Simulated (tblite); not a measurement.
**C4H5ClO (SMILES O=C/C=C/CCl): IPEA1-xTB**

What is the electronic atomisation energy of C4H5ClO at IPEA1-xTB? 

The calculation is run with tblite 0.8.0.

14 further runs of the same task are left out: 14 set aside as unsound or not needed.

## (1) The molecule

The species is C4H5ClO (11 atoms), meant as a singlet with charge 0. As SMILES, `O=C/C=C/CCl`. Geometry: relaxed at GFN2-xTB. This is one conformer, not always the lowest.

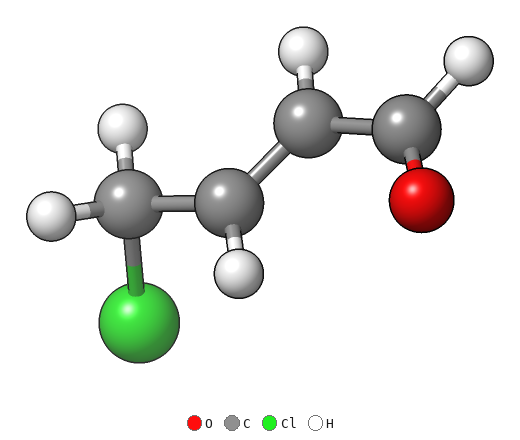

The structure, seen from a chosen angle (oxygen red, carbon grey, chlorine green, hydrogen white).

## (2) Energy and forces at IPEA1-xTB

File start.xyz:

```xyz
11

O     -1.018660    -2.462770    -0.497970
C     -0.382250    -1.707430    -1.186240
C      0.166580    -0.420380    -0.745210
C     -0.078760     0.054960     0.477410
C      0.417240     1.351950     0.992560
Cl    -0.992920     2.436110     1.267220
H     -0.160660    -1.948870    -2.243680
H      0.775410     0.123760    -1.452820
H     -0.708930    -0.521240     1.143050
H      0.907120     1.238590     1.960270
H      1.075850     1.855330     0.285410
```

File xtb_job.py:

```python
import json
import numpy as np
from tblite.interface import Calculator
from tblite.interface import symbols_to_numbers

symbols = list(map(str, np.loadtxt("start.xyz", skiprows=2, usecols=0, dtype=str, ndmin=1)))
numbers = np.array(symbols_to_numbers(symbols))
positions = np.loadtxt("start.xyz", skiprows=2, usecols=(1, 2, 3), ndmin=2) / 0.52917721

xtb = Calculator("IPEA1-xTB", numbers, positions, charge=0, uhf=0)
xtb.set("accuracy", 0.1)
xtb.add("spin-polarization", 1.0)
res = xtb.singlepoint()

print(f"Total energy: {res.get('energy') * 27.211386:.8f} eV")
eps = np.atleast_2d(res.get("orbital-energies")) * 27.211386
occ = np.atleast_2d(res.get("orbital-occupations"))
filled = occ.sum(axis=0) if eps.shape[0] == 1 else occ[0]
homo = np.nonzero(filled > 0.5)[0].max()
print(f"HOMO {eps[0, homo]:.4f} eV")
if homo + 1 < eps.shape[1]:
    print(f"LUMO {eps[0, homo + 1]:.4f} eV, gap {eps[0, homo + 1] - eps[0, homo]:.4f} eV")
mu = res.get("dipole") * 2.541746
print(f"dipole: {np.linalg.norm(mu):.4f} D, components " + " ".join(f"{c:.4f}" for c in mu))
q = res.get("charges")
g = res.get("gradient")
print("atom     charge      dE/dx        dE/dy        dE/dz   (Eh/bohr)")
for i, s in enumerate(symbols):
    print(f"{s:<2}{i + 1:<3} {q[i]:9.4f} {g[i, 0]:12.7f} {g[i, 1]:12.7f} {g[i, 2]:12.7f}")
print(f"gradient norm {np.linalg.norm(g):.6f} Eh/bohr")
out = {k: np.asarray(res.get(k)).tolist() for k in ("energy", "gradient", "charges", "dipole", "orbital-energies", "orbital-occupations")}
out.update(symbols=symbols, positions=(positions * 0.529177210903).tolist())
json.dump(out, open("results.json", "w"))
```

Command:

```bash
$ python xtb_job.py
```

Log:

```text
------------------------------------------------------------
  cycle        total energy    energy error   density error
------------------------------------------------------------
      1     -21.25202243094  -2.1537650E+01   3.4979027E-01
      2     -21.32336966561  -7.1347235E-02   2.4169052E-01
      3     -21.30571032588   1.7659340E-02   1.6292351E-01
      4     -21.46259337998  -1.5688305E-01   4.5922153E-02
      5     -21.48881497897  -2.6221599E-02   7.2357691E-03
      6     -21.48941162475  -5.9664578E-04   1.9874582E-03
      7     -21.48943020668  -1.8581935E-05   7.5659993E-04
      8     -21.48943389602  -3.6893332E-06   4.3316183E-04
      9     -21.48943455614  -6.6012114E-07   1.1477742E-04
     10     -21.48943466813  -1.1199193E-07   3.0663833E-05
     11     -21.48943467469  -6.5572152E-09   1.9115757E-06
------------------------------------------------------------

 total:                                   0.029 sec
Total energy: -584.75730185 eV
HOMO -11.8020 eV
LUMO -8.1014 eV, gap 3.7007 eV
dipole: 4.1926 D, components 3.8827 1.1340 -1.1027
atom     charge      dE/dx        dE/dy        dE/dz   (Eh/bohr)
O 1     -0.2949    0.0009748    0.0006107   -0.0014124
C 2      0.1482   -0.0018090    0.0000628    0.0023508
C 3     -0.0304    0.0015650    0.0024904   -0.0005510
C 4      0.0042    0.0023513   -0.0041406   -0.0002127
C 5      0.0308    0.0102620   -0.0056813   -0.0016899
Cl6     -0.1562   -0.0161929    0.0132873    0.0035422
H 7      0.0488   -0.0006776   -0.0017784   -0.0003251
H 8      0.0580   -0.0009616   -0.0003980    0.0018704
H 9      0.0664    0.0002198   -0.0013965   -0.0027368
H 10     0.0648    0.0016400   -0.0021927    0.0021973
H 11     0.0602    0.0026283   -0.0008637   -0.0030328
gradient norm 0.026125 Eh/bohr
```

It took 0.39 s on 1 thread of Intel Xeon at 2.50GHz (Skylake/Cascade Lake), shared host.

## (3) The C atom: a single-point energy at IPEA1-xTB

File job.py:

```python
import json
import numpy as np
from ase import Atoms
from tblite.ase import TBLite
from ase.units import kJ, mol as mol_
from ase.units import Debye

mol = Atoms(
    symbols=["C"],
    positions=[
        [0.000000, 0.000000, 0.000000],
    ],
)
start = mol.get_positions()

mol.calc = TBLite(
    method="IPEA1-xTB",
    charge=0,
    multiplicity=3,
    accuracy=0.1,
    spin_polarization=1.0,
)
print(f"Energy: {mol.get_potential_energy() / (kJ / mol_):.6f} kJ/mol")
print(f"Dipole: {np.linalg.norm(mol.get_dipole_moment()) / Debye:.4f} D")
for a, q in zip(mol, mol.get_charges()):
    print(f"{a.symbol}{a.index + 1} {q:+.4f}")
json.dump(dict(energy=mol.get_potential_energy(), forces=mol.get_forces().tolist(), dipole=mol.get_dipole_moment().tolist(), charges=mol.get_charges().tolist(),
               symbols=mol.get_chemical_symbols(), start=start.tolist(), final=mol.positions.tolist()), open("results.json", "w"))
```

Run the same way, it converges to -1.93940 Eh (log not shown).

## (4) The Cl atom: the energy at IPEA1-xTB

File script.py:

```python
import json
import numpy as np
from tblite.interface import Calculator

symbols = ["Cl"]
numbers = np.array([17])
positions = np.array([  # bohr
    [0.000000, 0.000000, 0.000000],
])

xtb = Calculator("IPEA1-xTB", numbers, positions, charge=0, uhf=1)
xtb.set("accuracy", 0.1)
xtb.add("spin-polarization", 1.0)
result = xtb.singlepoint()

print(f"E(total): {result.get('energy') * 2625.4996:.8f} kJ/mol")
eps = np.atleast_2d(result.get("orbital-energies")) * 27.211386
occ = np.atleast_2d(result.get("orbital-occupations"))
filled = occ.sum(axis=0) if eps.shape[0] == 1 else occ[0]
homo = np.nonzero(filled > 0.5)[0].max()
print("  MO   occupation   energy/eV")
for i in range(max(0, homo - 4), min(eps.shape[1], homo + 5)):
    print(f"{i + 1:4d} {filled[i]:10.4f} {eps[0, i]:12.4f}")
mu = result.get("dipole") * 2.541746
print(f"|mu|: {np.linalg.norm(mu):.4f} D, components " + " ".join(f"{c:.4f}" for c in mu))
q = result.get("charges")
print("Charges:", " ".join(f"{s}{i + 1}={c:+.4f}" for i, (s, c) in enumerate(zip(symbols, q))))
out = {k: np.asarray(result.get(k)).tolist() for k in ("energy", "gradient", "charges", "dipole", "orbital-energies", "orbital-occupations")}
out.update(symbols=symbols, positions=(positions * 0.529177210903).tolist())
json.dump(out, open("results.json", "w"))
```

Run the same way, it converges to -4.28127 Eh (log not shown).

## (5) The H atom: a single-point energy at IPEA1-xTB

File run.py:

```python
import json
import numpy as np
from tblite.interface import Calculator

symbols = ["H"]
numbers = np.array([1])
positions = np.array([
    [0.000000, 0.000000, 0.000000],
]) / 0.52917721  # angstrom to bohr

tb = Calculator("IPEA1-xTB", numbers, positions, charge=0, uhf=1)
tb.set("accuracy", 0.1)
tb.add("spin-polarization", 1.0)
wfn = tb.singlepoint()

print(f"Energy: {wfn.get('energy') * 627.5095:.8f} kcal/mol")
eps = np.atleast_2d(wfn.get("orbital-energies")) * 27.211386
occ = np.atleast_2d(wfn.get("orbital-occupations"))
filled = occ.sum(axis=0) if eps.shape[0] == 1 else occ[0]
homo = np.nonzero(filled > 0.5)[0].max()
print("  MO   occupation   energy/eV")
for i in range(max(0, homo - 4), min(eps.shape[1], homo + 5)):
    print(f"{i + 1:4d} {filled[i]:10.4f} {eps[0, i]:12.4f}")
mu = wfn.get("dipole") * 2.541746
print(f"Dipole moment: {np.linalg.norm(mu):.4f} D, components " + " ".join(f"{c:.4f}" for c in mu))
q = wfn.get("charges")
print("Charges:", " ".join(f"{s}{i + 1}={c:+.4f}" for i, (s, c) in enumerate(zip(symbols, q))))
out = {k: np.asarray(wfn.get(k)).tolist() for k in ("energy", "gradient", "charges", "dipole", "orbital-energies", "orbital-occupations")}
out.update(symbols=symbols, positions=(positions * 0.529177210903).tolist())
json.dump(out, open("results.json", "w"))
```

Run the same way, it converges to -0.42249 Eh (log not shown).

## (6) The O atom: the energy at IPEA1-xTB

File script.py:

```python
import json
import numpy as np
from ase import Atoms
from tblite.ase import TBLite
from ase.units import kJ, mol as mol_
from ase.units import Debye

atoms = Atoms(
    symbols=["O"],
    positions=[
        [0.000000, 0.000000, 0.000000],
    ],
)
start = atoms.get_positions()

atoms.calc = TBLite(
    method="IPEA1-xTB",
    charge=0,
    multiplicity=3,
    accuracy=0.1,
    spin_polarization=1.0,
    verbosity=0,
)
print(f"Energy: {atoms.get_potential_energy() / (kJ / mol_):.6f} kJ/mol")
print(f"Dipole: {np.linalg.norm(atoms.get_dipole_moment()) / Debye:.4f} D")
for a, q in zip(atoms, atoms.get_charges()):
    print(f"{a.symbol}{a.index + 1} {q:+.4f}")
json.dump(dict(energy=atoms.get_potential_energy(), forces=atoms.get_forces().tolist(), dipole=atoms.get_dipole_moment().tolist(), charges=atoms.get_charges().tolist(),
               symbols=atoms.get_chemical_symbols(), start=start.tolist(), final=atoms.positions.tolist()), open("results.json", "w"))
```

Run the same way, it converges to -4.37365 Eh (log not shown).

## (7) Results

At IPEA1-xTB:

```
                                      quantity         value
                        molecule: total energy  -21.48943 Eh
                       molecule: dipole moment        4.19 D
                         molecule: HOMO energy     -11.80 eV
                         molecule: LUMO energy      -8.10 eV
                       molecule: HOMO–LUMO gap       3.70 eV
            molecule: largest force on an atom    1.092 eV/Å
                          C atom: total energy   -1.93940 Eh
                         C atom: dipole moment        0.00 D
              C atom: largest force on an atom    0.000 eV/Å
                         Cl atom: total energy   -4.28127 Eh
                        Cl atom: dipole moment        0.00 D
Cl atom: HOMO energy (as the program lists it)     -13.90 eV
Cl atom: LUMO energy (as the program lists it)      -2.18 eV
             Cl atom: largest force on an atom    0.000 eV/Å
                          H atom: total energy   -0.42249 Eh
                         H atom: dipole moment        0.00 D
 H atom: HOMO energy (as the program lists it)     -12.47 eV
              H atom: largest force on an atom    0.000 eV/Å
                          O atom: total energy   -4.37365 Eh
                         O atom: dipole moment        0.00 D
              O atom: largest force on an atom    0.000 eV/Å
                 electronic atomisation energy     80.667 eV
```

In words: Taking the molecule apart into free atoms costs 80.67 eV (7783 kJ/mol), before zero-point energy and without spin-orbit coupling. The largest force (molecule) is 1.09 eV/Å: the shape isn't a stationary point for this species at this level. Tight-binding and semi-empirical models aren't fitted to free atoms, so this value can be far from the true one. Mulliken charges (molecule) run from -0.29 on O1 to +0.15 on C2.
